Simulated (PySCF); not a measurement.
# One shape, several levels: doublet H2P

Aim: a comparison of 6 runs (U-r2SCAN/SBKJC, UB2PLYP/SBKJC, UB3LYP/SBKJC, USVWN5/SBKJC, NEVPT2(3,3)/SBKJC, NEVPT2(7,6)/SBKJC) of doublet H2P. The job is set up through a Python script.

The calculation is run with PySCF 2.14.0.

### Step 1. The system as given

The species is H2P (3 atoms), typed as a doublet with charge 0. SMILES of the parent species: `[PH2-]`. The shape comes from GFN2-xTB, which is rough for such elements, and wasn't checked as a minimum. That shape belongs to the parent species and isn't relaxed for this state.

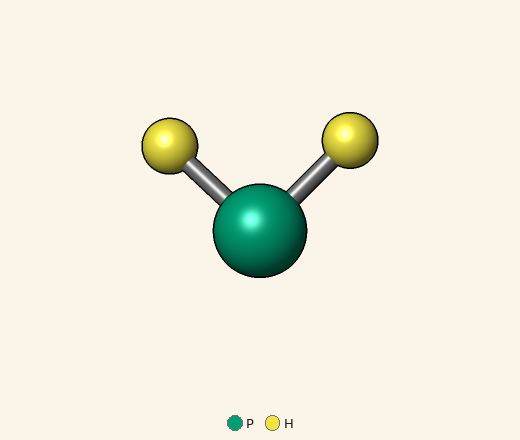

The structure, seen from a chosen angle (phosphorus teal, hydrogen yellow).

### Step 2. The energy at U-r2SCAN/SBKJC (core potential) (run 1)

calc.py reads:

```python
from pyscf import gto, dft

mol = gto.M(
    atom='''
P      0.498920    -0.293580     0.245050
H      0.105590     0.990220     0.165130
H     -0.604500    -0.696650    -0.410180
''',
    spin=1,
    basis='sbkjc',
    max_memory=1860,
    verbose=3,
    ecp={'P': 'sbkjc'},
)

mf = dft.UKS(mol)
mf.xc = 'r2scan'
mf.grids.level = 5
mf.conv_tol = 1e-10
mf.kernel()
if not mf.converged:
    mf = mf.newton().run(mf.mo_coeff, mf.mo_occ)

energy = mf.e_tot
print('E = %.10f Eh' % energy)
```

The run is started by

```bash
$ OMP_NUM_THREADS=1 python calc.py
```

The log of the run:

```text
WARN: HOMO -0.111949498639564 >= LUMO -0.111949498639565

converged SCF energy = -7.62978690959335  <S^2> = 0.75283638  2S+1 = 2.0028344
E = -7.6297869096 Eh
```

Run time: 2.3 s. Hardware: 1 thread of Intel Xeon Platinum 8488C (Sapphire Rapids), shared host; peak memory 0.17 GiB.

### Step 3. The energy at UB2PLYP/SBKJC (core potential) (run 2)

geometry.xyz reads:

```xyz
3

P      0.498920    -0.293580     0.245050
H      0.105590     0.990220     0.165130
H     -0.604500    -0.696650    -0.410180
```

run.py reads:

```python
from pyscf import gto, dft, mp

mol = gto.Mole()
mol.atom = 'geometry.xyz'
mol.charge = 0
mol.basis = 'sbkjc'
mol.spin = 1
mol.max_memory = 1860
mol.verbose = 3
mol.ecp = {'P': 'sbkjc'}
mol.build()

myscf = dft.UKS(mol)
myscf.xc = '0.53*HF + 0.47*B88, 0.73*LYP'
myscf.conv_tol = 1e-10
myscf.grids.level = 5
myscf.kernel()
if not myscf.converged:
    myscf = myscf.newton().run(myscf.mo_coeff, myscf.mo_occ)

pt = mp.MP2(myscf).run()
e_tot = myscf.e_tot + 0.27 * pt.e_corr
print('PT2 part  %.8f' % (0.27 * pt.e_corr))
print('E = %.10f Eh' % e_tot)
```

The run is started by

```bash
$ OMP_NUM_THREADS=1 python run.py
```

The log of the run:

```text
converged SCF energy = -7.54816564786111  <S^2> = 0.75307545  2S+1 = 2.0030731
E(UMP2) = -7.59652682413845  E_corr = -0.0483611762773358
E(SCS-UMP2) = -7.60315100968235  E_corr = -0.0549853618212351
PT2 part  -0.01305752
E = -7.5612231655 Eh
```

Run time: 1.6 s. Hardware: 1 thread of Intel Xeon Platinum 8488C (Sapphire Rapids), shared host; peak memory 0.17 GiB.

### Step 4. The energy at UB3LYP/SBKJC (core potential) (run 3)

run.py reads:

```python
from pyscf import gto, dft

mol = gto.Mole()
mol.atom = 'P 0.498920 -0.293580 0.245050; H 0.105590 0.990220 0.165130; H -0.604500 -0.696650 -0.410180'
mol.ecp = {'P': 'sbkjc'}
mol.spin = 1
mol.verbose = 3
mol.basis = 'sbkjc'
mol.max_memory = 1860
mol.build()

myscf = dft.UKS(mol, xc='b3lyp')
myscf.grids.level = 5
myscf.conv_tol = 1e-10
myscf.kernel()
if not myscf.converged:
    myscf = myscf.newton().run(myscf.mo_coeff, myscf.mo_occ)

e_tot = myscf.e_tot
print('E = %.10f Eh' % e_tot)
```

The run is started by

```bash
$ OMP_NUM_THREADS=1 python run.py
```

The log of the run:

```text
converged SCF energy = -7.63318699648718  <S^2> = 0.75170767  2S+1 = 2.0017069
E = -7.6331869965 Eh
```

Run time: 1.9 s. Hardware: 1 thread of Intel Xeon Platinum 8488C (Sapphire Rapids), shared host; peak memory 0.16 GiB.

Runs 4 to 5 aren't shown in full; the table further down has their settings and results.

### Step 5. A single-point energy at NEVPT2(7,6)/SBKJC (core potential) (run 6)

input.py reads:

```python
import numpy
from pyscf import gto, scf, mp, mcscf, mrpt

molecule = gto.Mole()
molecule.atom = 'P 0.498920 -0.293580 0.245050; H 0.105590 0.990220 0.165130; H -0.604500 -0.696650 -0.410180'
molecule.verbose = 4
molecule.basis = 'sbkjc'
molecule.max_memory = 1860
molecule.ecp = {'P': 'sbkjc'}
molecule.spin = 1
molecule.build()

hf = scf.ROHF(molecule)
hf.conv_tol = 1e-10
hf.kernel()
if not hf.converged:
    hf = hf.newton().run(hf.mo_coeff, hf.mo_occ)

pt = mp.MP2(scf.addons.convert_to_uhf(hf)).run()
noons, natorbs = mcscf.addons.make_natural_orbitals(pt)
print('natural occupations', numpy.round(noons[:40], 4))
cas = mcscf.CASSCF(hf, 6, 7)
cas.fix_spin_(ss=0.75)
cas.natorb = True
cas.kernel(natorbs)
e_pt2 = mrpt.NEVPT(cas).kernel()
etot = cas.e_tot + e_pt2
print('E = %.10f Eh' % etot)
```

The run is started by

```bash
$ OMP_NUM_THREADS=1 python input.py
```

The log of the run:

```text
PySCF version 2.14.0

[... 53 lines left out ...]
converged SCF energy = -7.42978552125259
[... 53 lines left out ...]
1-step CASSCF converged in   3 macro ( 20 JK   6 micro) steps
[... 33 lines left out ...]
CASSCF energy = -7.46617134043336
[... 45 lines left out ...]
Nevpt2 Energy = -0.013859391128240
E = -7.4800307316 Eh
```

It took 1 s on 1 thread of Intel Xeon Platinum 8488C (Sapphire Rapids), shared host; peak memory 0.12 GiB.

### Step 6. Overview of the runs

| run | level | frozen core orbitals | integration grid | energy (Eh) | dipole moment (D) of the reference | HOMO energy (eV) | LUMO energy (eV) | wall time |
| --- | --- | --- | --- | --- | --- | --- | --- | --- |
| 1 | U-r2SCAN/SBKJC (core potential) | – | 5 | -7.629787 | 1.93 | -6.41 | -3.69 | 2.3 s |
| 2 | UB2PLYP/SBKJC (core potential) | 0 | 5 | -7.561223 | 1.84 | -8.28 | -1.81 | 1.6 s |
| 3 | UB3LYP/SBKJC (core potential) | – | 5 | -7.633187 | 1.86 | -6.94 | -3.55 | 1.9 s |
| 4 | USVWN5/SBKJC (core potential) | – | 5 | -7.563887 | 2.00 | -5.97 | -4.60 | 1.1 s |
| 5 | NEVPT2(3,3)/SBKJC (core potential) | 0 | – | -7.474108 | 1.79 | – | – | 0.72 s |
| 6 | NEVPT2(7,6)/SBKJC (core potential) | 0 | – | -7.480031 | 1.79 | – | – | 1 s |

### Step 7. Summary of results

| quantity | value |
| --- | --- |
| run 6: total energy | -7.48003 Eh |
| run 6: dipole moment (Hartree–Fock density) | 1.79 D |

**Reading.** Among the runs that give it from their own density at one geometry, the dipole moment runs from 1.84 D (UB2PLYP/SBKJC) to 2.00 D (USVWN5/SBKJC). A double hybrid's value is that of its SCF part. Totals of different functionals can't be ranked against each other. All runs together took 8.7 s, the longest 2.3 s.
